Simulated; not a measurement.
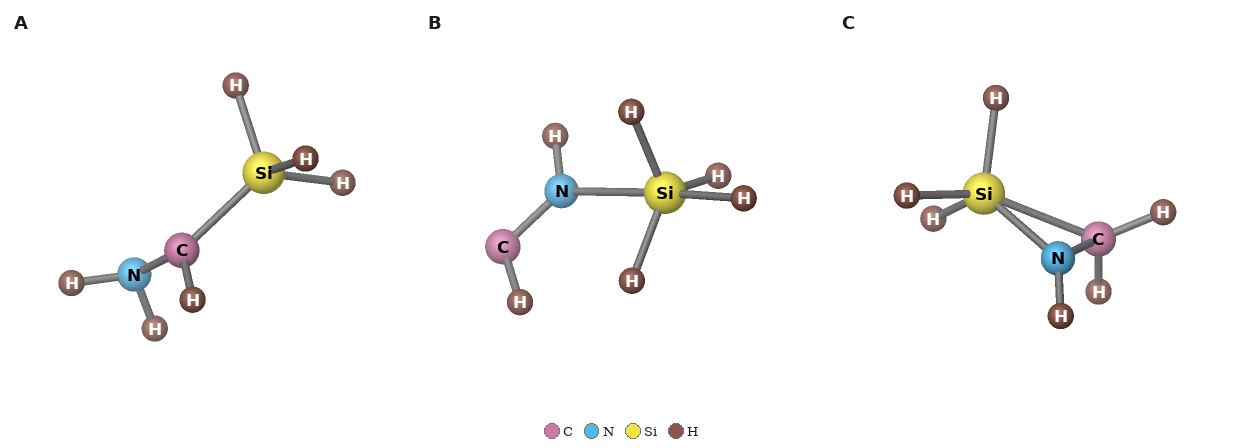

3 stationary structures of one formula. State: charge −1, singlet. Geometries: PBE-D4/def2-SVPD. Electronic energies: PBE-D4/def2-SVPD, without zero-point energy. No frequency run is at hand to confirm each as a minimum. Each is one conformer, not always the lowest.

Which is lowest in energy, and by how much?

Answer. C is lowest; A lies 0.203 eV above it, B lies 0.675 eV above it.

Run times: 3 timed runs behind this (inputs of 9 atoms) took 41 to 56 s of wall time each, on 2 threads of Arm Neoverse V1. The hosts were shared, and the program was a development build.
